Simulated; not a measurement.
# Liquid Be₁₃.₈F₅₇.₈La₀.₉Li₂₇.₅ at 973 K: density of states

Liquid Be₁₃.₈F₅₇.₈La₀.₉Li₂₇.₅ at 973 K. The cell, 320 atoms, is a snapshot of molecular dynamics with a machine-learned potential. Computed with PBE (a plane-wave cutoff of 420 eV and the Γ point alone). The curves show what each element contributes.

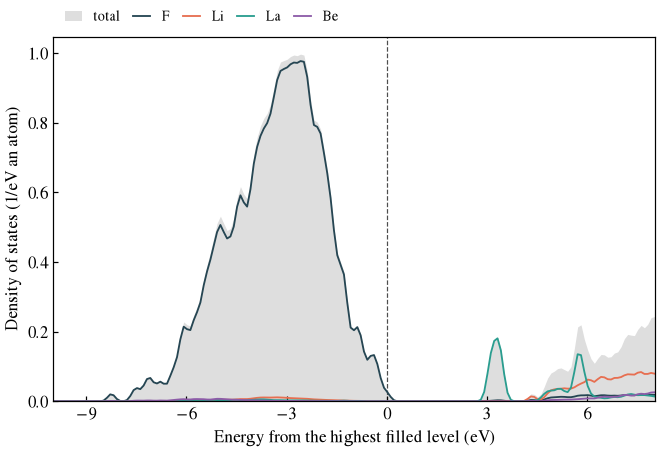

The gap between the highest filled and the lowest empty level is 3.0 eV. Only the Γ point was run; other k-points may narrow this a little. The uppermost 1.5 eV of filled states are almost all F p. The coloured curves come from projections on atomic orbitals, which miss part of the empty states. PBE as a rule gives too small a gap. This cell is one sample of the disorder; single levels at the edges of the gap, and with them its width, differ from sample to sample.

The run (SCF and DOS, PBE, Li88La3Be44F185, 320 atoms, k-mesh 1×1×1, cutoff 420 eV) took 3 min on 8 threads of Arm Neoverse V2, shared host.
